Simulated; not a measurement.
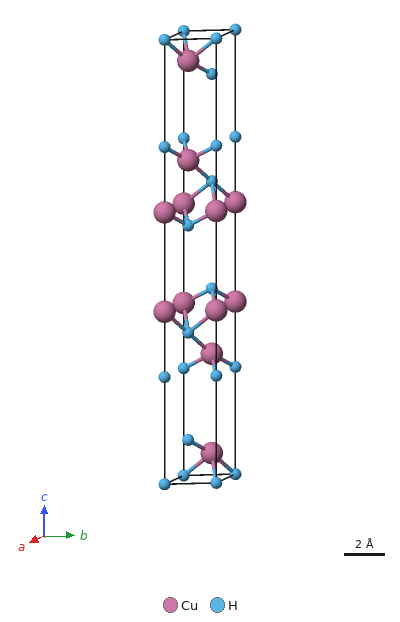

*The input geometry (ball-and-stick view of the cell 3 times as large as that of the calculation, set on its symmetry axes, seen slightly off an axis).*

# Cu2H3: single-point calculation

- system: Cu2H3 (5 atoms in the cell)
- method: DFT, PBE, plane waves, PAW, no spin polarisation

The structure was made by swapping elements on the sites of another compound; it need not be a known phase.

Input file
```yaml
crystal:
  lattice:
    - [1.315676797, 0.7596063529, 7.578840796]
    - [-1.315676797, 0.7596063529, 7.578840796]
    - [0.0, -1.5192127058, 7.578840796]
  atoms:
    - { symbol: Cu, position: [0.3882015151, 0.3882015151, 0.3882015151] }
    - { symbol: Cu, position: [0.6117984849, 0.6117984849, 0.6117984849] }
    - { symbol: H, position: [0.0, 0.0, 0.0] }
    - { symbol: H, position: [0.2412512712, 0.2412512712, 0.2412512712] }
    - { symbol: H, position: [0.7587487288, 0.7587487288, 0.7587487288] }
basis:
  ecutwfc: 420
kpoints:
  mp_grid: { grid: [18, 18, 18] }
hamiltonian:
  xc: pbe
scf:
  occupations: { method: gaussian, width: 0.1 }
  n_extra_bands: 32
  initial_density: { chi_scale: 0.1 }
output:
  forces: true
  eigenvalues: true
  stress: true
```

Run on 1 thread of Intel Xeon (Granite Rapids), 192 GiB of memory available, shared host.

Launch command:
```bash
dft run input.yaml --threads 1 --pin off --max-ram 2560MiB --backend cpu --events-out ev --progress --plain --runs-dir out
```

Log
```
basis.fft_grid_basis auto: the FFT boxes are laid along the combinations [[1, 0, -1], [0, 1, -1], [0, 0, 1]] of the cell's own vectors, 2.631, 2.631 and 7.730 Å long. The dense box has 18×18×54 points. Along the cell's own vectors, as sized, it would have 54×54×54, 9.00 times as many. Of the 12 symmetry operations that the crystal satisfies within crystal.symmetry.tolerance (time reversal apart; of a slab, those that keep its plane) the dense box along the cell's own vectors carries 12, and the one as laid loses 8 of those. basis.fft_grid_basis: typed keeps the cell's own vectors: state it where this run's energies or levels are differenced outside the engine with another run's, or held beside a run that keeps those vectors.
scf.n_extra_bands = 32 over 21 filled bands (N_el = 41.0): the run solves 53 bands
Engine: dft, x86_64-unknown-linux-gnu
Pseudopotentials: kind: paw
Pseudopotential: Cu, paw, valence charge 19, recommended cutoff 420 eV (normal), Cu.paw
Pseudopotential: H, paw, valence charge 1, recommended cutoff 420 eV (normal), H.paw
Functional definition: PBE
  parameter kappa = 0.804
  parameter beta = 0.06672455060314922
  exchange = pbe_x(kappa = kappa, mu = beta*pi^2/3)
  correlation = pbe_c(beta = beta)
Crystal: 5 atoms, lattice volume = 45.446 Å³
Basis set: ecut = 420 eV, 907 PW (Γ), FFT grids on a1−a3, a2−a3, a3, exchange–correlation on 36×36×108 points (8 copies of the dense FFT grid, shifted against one another)
Bands: 53, of which v1, the nominal top of the filled ones, is band 21 counted from 1 (20 counted from 0)
Symmetry: 12 space group operations
Space group: R-3m (ITA 166), of the structure as read, at distance tolerance 3.6e-5 Å
k-points: 580 of 5832
Non-local potential: Cu, projectors of the file, l = 0: 3, l = 1: 2, l = 2: 3, l = 3: 1
Non-local potential: H, projectors of the file, l = 0: 2, l = 1: 1
PAW form: soft (Blöchl's): semilocal exchange-correlation on the pseudo side does not see the compensation charge
PAW one-centre angular grid: Cu, 590 points (default); XC on 64 Gauss nodes
PAW one-centre angular grid: H, 110 points (default); XC on 64 Gauss nodes
Initial density: superposition of atomic densities (chi_scale 0.1, normalization cell, long waves kept (reshape's long-wave potential 0.06 eV rms))
Initial wavefunctions: pseudopotential atomic-orbital guess
Functional: x = pbe(κ = 0.804, μ = 0.2195149727645171), c = pbe(β = 0.06672455060314922)
SCF iter   1: F=—  HF=-13300.114132 eV  |F-HF|=—  |Δ(HF+E_count)|=         —  Δρ=2.36e-1  dr2=1.72e1  ethr=3.10e-3  ⟨swp⟩=5.1  Hψ=125560  notcnv=0  defer=10512
preconditioner: auto → LDOS  [metal: Δε(μ)=0.008 eV  Ē_g=26.199 eV  σ=0.100 eV  W_gap=0.04  n_scr=6 (ndim 8)  ℏωp=27.5 eV  f_vac=0.222  D(μ)=0.52/eV (n_scr^D=2)  β→1.0]
SCF iter   2: F=—  HF=-13307.740249 eV  |F-HF|=—  |Δ(HF+E_count)|=    7.63e0  Δρ=3.52e-1  dr2=3.03e1  ethr=3.10e-3  ⟨swp⟩=3.0  Hψ=61185  notcnv=0  defer=15333  recentre
SCF iter   3: F=—  HF=-13297.102268 eV  |F-HF|=—  |Δ(HF+E_count)|=    1.06e1  Δρ=6.40e-2  dr2=1.16e0  ethr=3.10e-3  ⟨swp⟩=3.1  Hψ=59505  notcnv=0  defer=14951
SCF iter   4: F=—  HF=-13296.806483 eV  |F-HF|=—  |Δ(HF+E_count)|=   2.96e-1  Δρ=9.55e-3  dr2=2.53e-2  ethr=2.84e-3  ⟨swp⟩=2.0  Hψ=38834  notcnv=0  defer=15322
SCF iter   5: F=—  HF=-13296.808192 eV  |F-HF|=—  |Δ(HF+E_count)|=   1.71e-3  Δρ=2.04e-3  dr2=1.15e-2  ethr=6.17e-5  ⟨swp⟩=1.9  Hψ=37234  notcnv=0  defer=15288
SCF iter   6: F=—  HF=-13296.805454 eV  |F-HF|=—  |Δ(HF+E_count)|=   2.74e-3  Δρ=1.32e-3  dr2=5.78e-4  ethr=2.81e-5  ⟨swp⟩=2.1  Hψ=21529  notcnv=0  defer=15288
SCF iter   7: F=—  HF=-13296.805336 eV  |F-HF|=—  |Δ(HF+E_count)|=   1.18e-4  Δρ=1.36e-4  dr2=5.82e-6  ethr=1.41e-6  ⟨swp⟩=2.2  Hψ=20776  notcnv=0  defer=15288
SCF iter   8: F=—  HF=-13296.805344 eV  |F-HF|=—  |Δ(HF+E_count)|=   7.26e-6  Δρ=8.80e-5  dr2=2.40e-6  ethr=1.42e-8  ⟨swp⟩=2.1  Hψ=23048  notcnv=0  defer=15288
SCF iter   9: F=—  HF=-13296.805343 eV  |F-HF|=—  |Δ(HF+E_count)|=   3.40e-7  Δρ=4.05e-5  dr2=4.94e-7  ethr=5.86e-9  ⟨swp⟩=1.0  Hψ=15485  notcnv=0  defer=15288
SCF iter  10: F=-13296.805343 eV  HF=-13296.805343 eV  |F-HF|=1.17e-8  |Δ(HF+E_count)|=   7.66e-8  Δρ=7.19e-6  dr2=1.73e-8  ethr=2.44e-10  ⟨swp⟩=11.5  Hψ=203659  notcnv=0
SCF 1 converged in 10 iterations: F = -13296.805343 eV  dr2 = 1.73e-8
  greatest PAW one-centre occupation: 1.000 electrons in one spin orbital (limit 2), on the Cu atom at site 1 (counted from 0), in its partial waves of l = 0
```

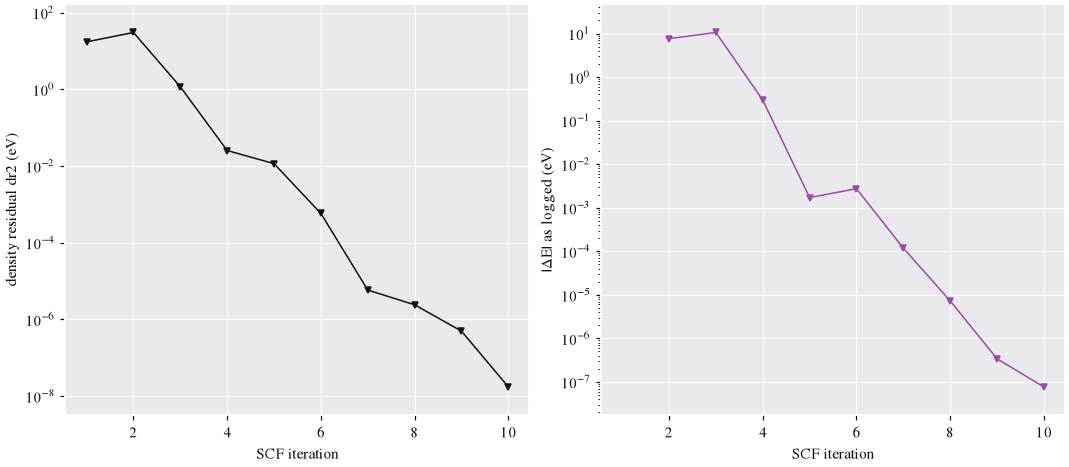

*Convergence of the self-consistent field: density residual dr2 and size of the energy change against the SCF iteration.*

The residual falls almost steadily, with no more than small rises.

```
SCF converged after 10 iterations
Free energy (F): -13296.805343 eV
Harris-Foulkes:  -13296.805343 eV  (|F-HF|=1.17e-8)
Internal energy: -13296.803951 eV  (E = F + TS)
E sigma→0 (E₀):  -13296.804647 eV
Entropy (-TS):   -0.001392 eV (-0.278 meV/atom)
Fermi energy:    8.566891 eV
--- Per-component energies (eV) ---
  E_band       = -1061.518383
  E_kinetic    = 637.537742
  E_local      = -13652.004151  (includes V_loc(G=0)·N_el)
  E_nonlocal   = 787.380238
  E_hartree    = 6169.846963
  E_xc         = -205.155589
  E_vxc        = -264.865645  (∫ρ·V_xc dr)
  E_paw        = -3329.316398  (= ΣΔE_a)
  E_vpaw       = -909.238774  (= ΣTr[D̂ρ^β])
  E_aug_tail   = -0.002406  (compensation charges beyond the density's cutoff)
  E_ewald      = -3705.090350
  E_smearing   = -0.001392  (= −TS)
  E_closure    = -0.000000  (closes the sum)
  Σ components = -13296.805343   (vs F -13296.805343, Δ=0.00e0)
--- Forces (eV/Å), atoms counted from 1 ---
  atom   1  Cu     0.00000000     0.00000000     0.00626199
  atom   2  Cu     0.00000000    -0.00000000    -0.00626199
  atom   3  H      0.00000000     0.00000000    -0.00000000
  atom   4  H      0.00000000     0.00000000     0.00484767
  atom   5  H      0.00000000    -0.00000000    -0.00484767
  max |Σ_I F_I| component: 1.73e-18 eV/Å
--- Stress (GPa, compression-positive) ---
       -0.000341       0.000000      -0.000000
       -0.000000      -0.000341      -0.000000
        0.000000      -0.000000       0.006663
  P = ⅓ Tr σ = 0.0020 GPa (0.020 kbar)
--- Band table (eV; the first three rows and the last of 580) ---
  k-point 0: bands = ["-104.9469", "-104.9460", "-62.3145", "-62.3145", "-62.3133", "-62.3133", "-62.2831", "-62.2712", "-3.1549", "-0.5927", "2.0830", "4.4917", "4.6063", "4.6256", "4.6256", "4.7032", "4.7032", "5.3788", "5.3788", "5.5431", "5.5431", "12.0981", "13.2411", "21.1299", "22.1158", "22.8510", "26.1476", "28.1725", "28.1725", "28.2204", "28.2204", "28.7595", "30.6788", "30.6788", "31.8541", "31.9176", "31.9177", "34.5390", "34.5390", "35.1215", "35.2348", "35.2348", "36.2317", "38.4852", "39.3005", "39.3005", "39.8502", "39.8502", "41.0972", "42.1843", "42.5036", "44.2914", "44.2914"]
  k-point 1: bands = ["-104.9467", "-104.9458", "-62.3163", "-62.3152", "-62.3150", "-62.3138", "-62.2828", "-62.2710", "-3.0683", "-0.5133", "2.0834", "4.4706", "4.5785", "4.6571", "4.6580", "4.6885", "4.7346", "5.3672", "5.3903", "5.5413", "5.6042", "12.1620", "13.3283", "20.7926", "21.9859", "22.5817", "25.7504", "26.7215", "26.8915", "27.9234", "29.1015", "29.7966", "30.3261", "30.6099", "31.1136", "32.6043", "32.8811", "33.3797", "34.3153", "35.7063", "35.9487", "36.2299", "37.1359", "37.1786", "38.1877", "39.3786", "40.6452", "41.2787", "41.5890", "41.9040", "42.1927", "43.2965", "43.5976"]
  k-point 2: bands = ["-104.9462", "-104.9453", "-62.3215", "-62.3204", "-62.3163", "-62.3151", "-62.2819", "-62.2706", "-2.8108", "-0.2802", "2.0835", "4.4379", "4.5034", "4.6415", "4.7157", "4.7484", "4.8263", "5.3355", "5.4290", "5.5352", "5.7984", "12.3519", "13.5825", "19.7822", "21.5035", "21.7735", "24.8209", "25.3070", "26.2554", "26.8620", "28.0517", "29.2885", "29.6231", "31.1200", "32.2037", "32.9966", "33.2411", "33.9629", "34.4787", "35.3960", "36.0329", "36.7308", "38.0277", "38.1528", "38.5639", "39.0376", "41.0858", "41.2759", "41.5917", "42.6216", "42.9607", "43.1230", "44.3194"]
  k-point 579: bands = ["-104.9469", "-104.9460", "-62.3145", "-62.3145", "-62.3133", "-62.3133", "-62.2831", "-62.2711", "-3.1327", "-0.7057", "2.2815", "4.4001", "4.6255", "4.6255", "4.6737", "4.7032", "4.7032", "5.3786", "5.3786", "5.5433", "5.5433", "10.7600", "16.0714", "18.1589", "22.6134", "23.8799", "24.7253", "28.1850", "28.1850", "28.1916", "28.1916", "30.6454", "30.6454", "31.7554", "32.1928", "32.1929", "33.2321", "34.2881", "34.3053", "34.3053", "34.8889", "34.8889", "35.7041", "36.0402", "39.2764", "39.7163", "39.9108", "39.9108", "40.6732", "40.6732", "43.1909", "43.1909", "44.0308"]
```

Results in brief

| quantity | value |
| --- | --- |
| outcome | converged |
| space group (tolerance 0.01 Å) | R-3m (166) |
| electrons treated | 41 |
| free energy | −13296.8053 eV |
| Fermi energy | 8.567 eV |
| gap on the k-point mesh | none (metallic) |
| pressure | 0.00 GPa |
| largest force (length of the vector) | 0.006 eV/Å |
| wall time | 32 s |
| peak memory | 1.1 GiB |

Settings chosen away from the usual ones: scf.n_extra_bands set to 32; scf.initial_density.chi_scale set to 0.1.
